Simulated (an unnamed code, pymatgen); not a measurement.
# Diffraction from ZnFe2As2 with the As site 1 moved along a free direction

Space group I4/mmm (no. 139), a = 3.9664 Å, c = 9.1794 Å.

| site | atom | x | y | z |
| --- | --- | --- | --- | --- |
| 4e | As | 1/2 | 1/2 | 0.1303 |
| 2a | Zn | 0 | 0 | 0 |
| 4d | Fe | 0 | 1/2 | 1/4 |

A made-up structure: cell and coordinates come from a PBEsol relaxation of a made-up starting structure.

Calculated pattern (pymatgen): kinematic powder X-ray diffraction, neutral independent atoms without anomalous dispersion, Lorentz-polarisation factor of an unpolarised beam without monochromator, isotropic B of 1.12 Å² (As), 0.99 Å² (Zn) and 1.2 Å² (Fe).

Radiation: Cu Kα (mean) X-rays, λ = 1.54184 Å; lines of intensity 0.1 or more. Sites are counted in the order of the table. The series: the As site 1 moved along a free direction, symmetry kept. The site goes to (0.5000, 0.5000, 0.1323); (0.5000, 0.5000, 0.1382) at the smallest and largest shift.

The cell is held, so positions stay and only intensities move (strongest line of each pattern = 100). The table stops at 114.3°.

```
2θ (°)     hkl  shift (Å) = 0  0.0183  0.0731
 19.34     002           13.6    14.8    18.9
 24.45     101           10.2     9.0     6.1
 31.91     110           24.6    23.7    21.5
 37.11     103          100.0   100.0   100.0
 37.58     112           84.2    77.7    61.6
 39.26     004            0.7     0.8     0.9
 45.75     200           83.3    80.2    72.8
 50.11     202            3.0     3.3     4.3
 51.45     114           37.1    35.3    30.1
 52.55     211            2.1     1.9     1.3
 55.12     105           19.9    17.3    10.8
 60.31     213           40.7    40.7    40.7
 60.52     006           <0.1    <0.1     0.1
 61.83     204            0.4     0.4     0.6
 66.70     220           22.1    21.3    19.3
 70.06     116           14.6    15.6    18.6
 70.17     222            0.8     0.9     1.2
 72.19     301            0.4     0.3     0.2
 74.36     215           13.8    12.0     7.5
 75.85     310            3.5     3.3     3.0
 76.51     107            0.9     1.1     1.4
 78.87     303            8.0     8.0     8.0
 79.05     206           <0.1    <0.1     0.3
 79.16     312           12.2    11.2     8.8
 80.22     224            0.1     0.1     0.2
 84.42     008            4.8     4.4     3.5
 88.92     314           11.2    10.6     9.0
 89.79     321            0.4     0.4     0.2
 91.87     305            3.6     3.1     2.0
 93.09     118            1.8     1.6     0.9
 93.96     217            1.1     1.3     1.6
 96.27     323            9.2     9.2     9.2
 96.45     226           <0.1    <0.1     0.2
101.83     208           12.0    11.2     8.7
102.06     400            6.2     5.9     5.4
102.60     109           <0.1    <0.1     0.4
105.27     316            9.0     9.6    11.6
105.38     402            0.2     0.2     0.3
107.37     411            0.3     0.3     0.2
109.56     325            5.3     4.6     2.9
111.10     330            0.8     0.8     0.7
111.79     307            0.4     0.5     0.6
114.25  0 0 10            0.2     0.2     0.5
114.29     413            7.3     7.3     7.3
```

Among lines that reach an intensity of 2 and stay in both lists, at shift (Å) = 0.0731 202 rises most in proportion (3.0 to 4.3) and 105 falls most (19.9 to 10.8). Each list is scaled to its own strongest line, so a change of that line moves all others; ratios of lines are what counts.

Q: Read shift (Å) from I(202) = 3.62, I(105) = 14.92.

The ratio I(202)/I(105) runs 0.149 at 0, 0.191 at 0.0183, 0.399 at 0.0731. The sample's 0.243 interpolates to 0.036 on a logarithmic scale of the ratio; the value used was 0.0365.

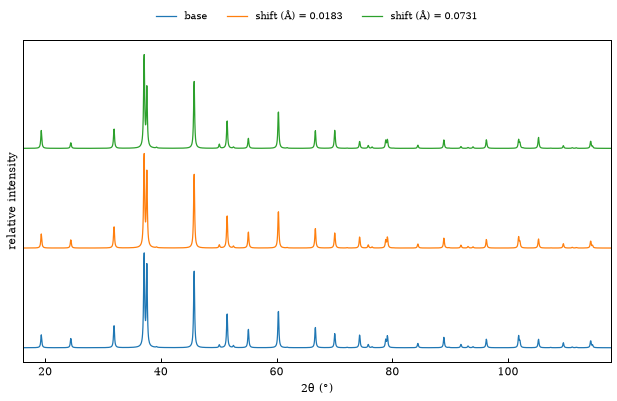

The series, stacked from the base upward.

Wall times in the study that this comes from, which may hold more runs than are used here (ZnFe2As2), all on 4 threads of Arm Neoverse V2, shared host:

| program | run | level | atoms | k-mesh | cutoff | runs | wall time |
| --- | --- | --- | --- | --- | --- | --- | --- |
| pymatgen | X-ray powder pattern | – | – | – | – | 2 | 1.2 s each |
| unnamed code | cell relaxation | PBEsol, spin-polarised | 5 | 11×11×11 | 420 eV | 1 | 3.2 min |

[Logs are printed without paths, hosts, clocks, repeated set-up lines and the standing remarks that a program may print on its own settings, such as how far it seeks lower states.]

[A formula made up here can match a known compound.]
